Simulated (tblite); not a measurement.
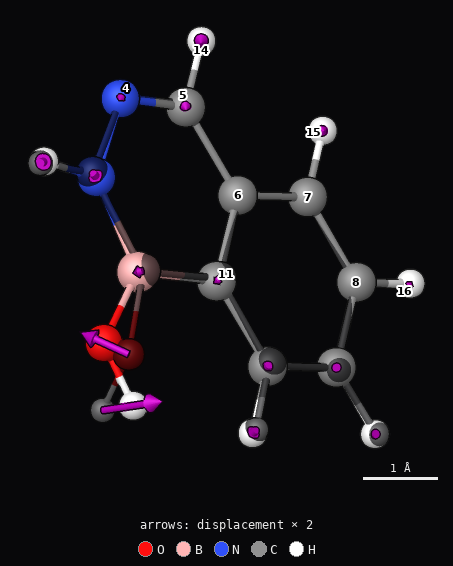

A relaxation of C7H7BN2O. The starting structure is drawn faded, the final one solid; purple arrows show the displacements, magnified 2 times. The two geometries are superimposed by the best rigid fit.

A ball-and-stick model, seen from a free direction.

All numbers below come from GFN2-xTB geometry optimisation, gas phase in tblite. 

Q: Atoms of which element are displaced furthest, and by how much?

A: Hydrogen: up to 0.54 Å, against 0.39 Å for oxygen.

Q: Describe the change and its energy.

A: Over 58 geometry steps the energy falls by 106.8 kJ/mol. An H atom moves most after the best rigid fit: 0.54 Å. By element the largest moves are H 0.54 Å, O 0.39 Å, N 0.13 Å, B 0.09 Å, C 0.07 Å. Among the contacts that change: B–O 1.463 → 1.359 Å, B–N 1.522 → 1.418 Å, N–N 1.413 → 1.342 Å, H–O 1.014 → 0.956 Å. Bond angles that change, for instance: N–N–H 122.3° → 111.6°, O–B–C 119.1° → 128.1°, B–N–N 116.7° → 125.7°. Among other motions, torsion angles change about B–O by about 60°.

The GFN2-xTB geometry optimisation behind this (18 atoms in its input) took 0.35 s of wall time on one thread of Arm Neoverse V2, with a peak memory of 0.18 GiB. The host was shared with other jobs, which can slow a run.
